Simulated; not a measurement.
```yaml
atoms:
  - { symbol: C, position_ang: [1.0962, 0.0918, 0.5277] }
  - { symbol: Cl, position_ang: [-1.2512, -0.3605, -1.9894] }
  - { symbol: Li, position_ang: [0.3838, 0.8916, -1.2368] }
  - { symbol: Li, position_ang: [-0.4326, -1.1399, -0.1109] }
  - { symbol: Si, position_ang: [2.2593, 0.3071, 1.7812] }
```

Geometry: PBE0-D3(BJ)/def2-SVP.

Level of theory: isolated molecule in a Gaussian basis; Kohn-Sham density functional theory, functional PBE0.

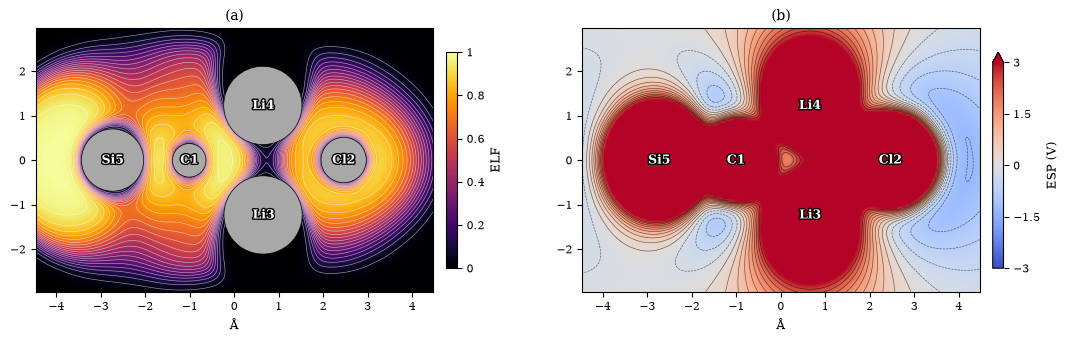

CClLi2Si (SMILES [Si][C]1[Li]2[Cl]->[Li]21) (doublet). (a) electron localisation function; (b) electrostatic potential on the molecular plane. Grey discs cover the atomic cores in the ELF map.

Q: Interpret the plot.

A: The section cuts through C, Cl, Li and Si sites. C–Si (1.72 Å): the ELF peaks at about 0.95 between the atoms; a covalent bond. C–Li (2.06 Å): the ELF peaks at about 0.95 in the valence shell of C, 0.8 Å from its nucleus, and is about 0.90 at the midpoint. Li–Cl (2.19 Å): the ELF peaks at about 0.85 in the valence shell of Cl, 0.9 Å from its nucleus, and falls to about 0.05 next to Li: a closed-shell, largely ionic contact. Li–Li (2.46 Å): the ELF is about 0.10 at the midpoint. The ELF also peaks beside Si5, away from the bonds: non-bonding electrons, paired or unpaired. Outside the dense part of the molecule the potential is most negative (−1.3 V) near Cl2.

Timing: the run behind this (5 atoms in its input) took 38 s of wall time on one thread of Intel Xeon Platinum 8259CL (Skylake/Cascade Lake). The command was `dft run input.yaml --threads 1 --pin off --max-ram 2610MiB --events-out events.jsonl --progress --plain --runs-dir runs`. The host was shared with other jobs. The program was a development build.
